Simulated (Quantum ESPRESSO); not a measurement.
# CaClF and BaClF side by side

CaClF and BaClF in single layers of one structure, both computed with PBE in Quantum ESPRESSO. They differ in one element alone, Ca and Ba, which stand in one column of the periodic table. Each panel has its zero at its own valence-band top.

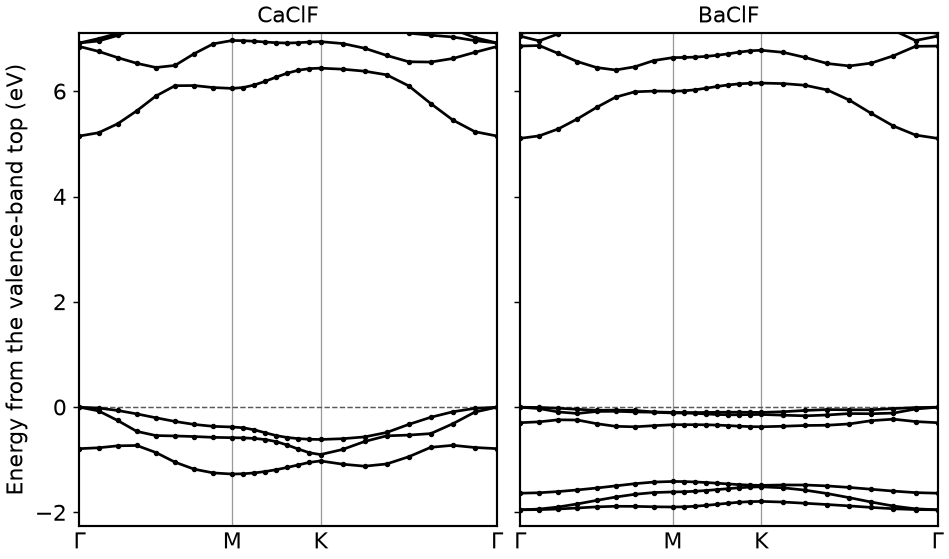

| compound | a (Å) | gap on the path (eV) | kind | valence top | conduction bottom |
| --- | --- | --- | --- | --- | --- |
| CaClF | 3.81 | 5.15 | direct | Γ | Γ |
| BaClF | 4.42 | 5.11 | direct | Γ | Γ |

From CaClF to BaClF the gap falls, from 5.15 to 5.11 eV. Both gaps are direct on this path. Spin–orbit coupling is left out, which matters most for the heaviest of them.

Measured cost of this study's runs, whether or not they are used above (Quantum ESPRESSO's pw.x, PBE, 3 atoms, cutoff 72 Ry), on shared hosts:

| run | formula | k-mesh | hardware | wall time |
| --- | --- | --- | --- | --- |
| SCF | CaClF | 9×9×1 | 4 MPI ranks of Arm Neoverse V2 | 13 s |
| bands at fixed density | CaClF | – | 4 MPI ranks of Arm Neoverse V2 | 12 s |
| SCF | BaClF | 9×9×1 | 4 MPI ranks of Arm Neoverse V1 | 29 s |
| bands at fixed density | BaClF | – | 4 MPI ranks of Arm Neoverse V1 | 22 s |

Each time is that of one step. Some steps read the files of earlier runs, which need not all be listed here.

[This study's Quantum ESPRESSO runs used version 7.5.]
